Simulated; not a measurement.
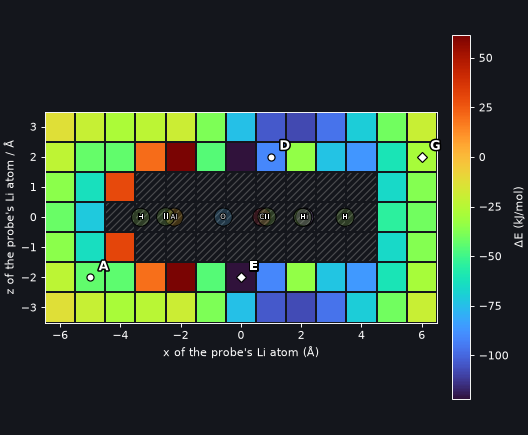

CH₅AlOSi (SMILES [AlH2][O]C=[SiH2]) with the probe Li+. The probe is moved over the plane through the molecule's long axis and the normal of its main plane. The first coordinate is: x of the probe's Li atom; the second: z of the probe's Li atom. Nothing is relaxed (molecule and probe rigid). The grid has 13 × 7 points. At 25 points there is no value (left out of the scan, as a rule where atoms come close). Points are written as (first, second). Energies are in kJ/mol, from molecule and probe far apart, each relaxed in its own basis (no counterpoise correction). Energies and slopes of some neighbouring points disagree (a jump in structure or state, or too coarse a mesh). Theory: RKS PBE-D4/def2-SVP.

In the figure: one coloured cell a grid point, labelled circles for the molecule's atoms, projected on the plane, hatched blanks where no value was computed, lettered points.

Question: Is E the lowest point of the computed grid?

Answer: Yes. E, at (0 Å, −2 Å) [nearest 1 O at 2.09 Å], has the lowest energy of the grid.

Question: Rank the lettered points by energy, lowest first.

Answer: E (−122 kJ/mol), D (−91 kJ/mol), A (−43 kJ/mol), G (−29 kJ/mol).

The run behind this (10 atoms in its input) took 7.5 min of wall time on one thread of AMD EPYC 7R43 (Zen 3). Launch command: `dft run input.yaml --threads 1 --pin off --max-ram 2560MiB --backend cpu --events-out ev --progress --plain --runs-dir out`. The host was shared with other jobs. The program was a development build.
